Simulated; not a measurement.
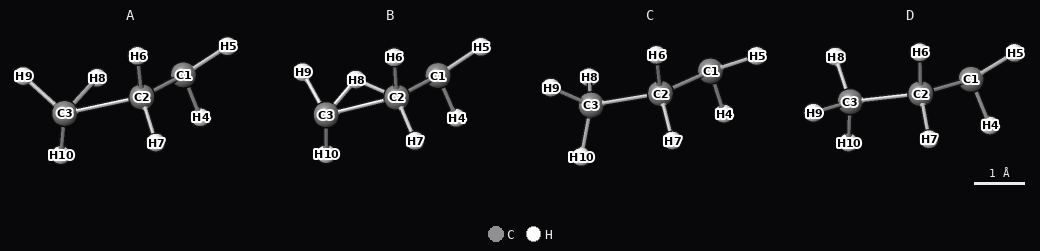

4 geometries from one relaxation of C3H7 (charge −1), in shuffled order. The picture is a ball-and-stick view, seen from a free direction.

These are results of RKS PBE-D4/def2-SVPD, not measurements. Settings: force threshold 0.03 eV/Å; at most 250 steps.

Question: Order the frames from highest to lowest energy.

Answer: B, A, C, D. They are steps 0, 4, 9, 16, at +137.1 kcal/mol, +47.0 kcal/mol, +2.93 kcal/mol relative to the last. The energy falls by 137.1 kcal/mol in 14 accepted moves (16 points after the start). The largest force component goes from 9.6 to 0.017 eV/Å. The line search rejected the trial steps at points 13, 15 of the run, counted from 0. The largest move after the best rigid fit is that of H9, 1.34 Å. Largest moves by element: H 1.34 Å, C 0.36 Å. Near-neighbour distances that change, for instance: C2–H8 1.060 → 2.187 Å, C3–H8 0.949 → 1.111 Å, C2–H7 1.124 → 1.144 Å, C1–H4 1.103 → 1.118 Å. Bonds break: C2–H8 (1.06 → 2.19 Å). Among the angles between lasting bonds that change: C2–C3–H8 43.1° → 109.8°, H8–C3–H9 67.2° → 109.9°, H8–C3–H10 116.4° → 106.5°. The run took 9.5 s on 2 threads of AMD EPYC 9B45, with other jobs on the host.
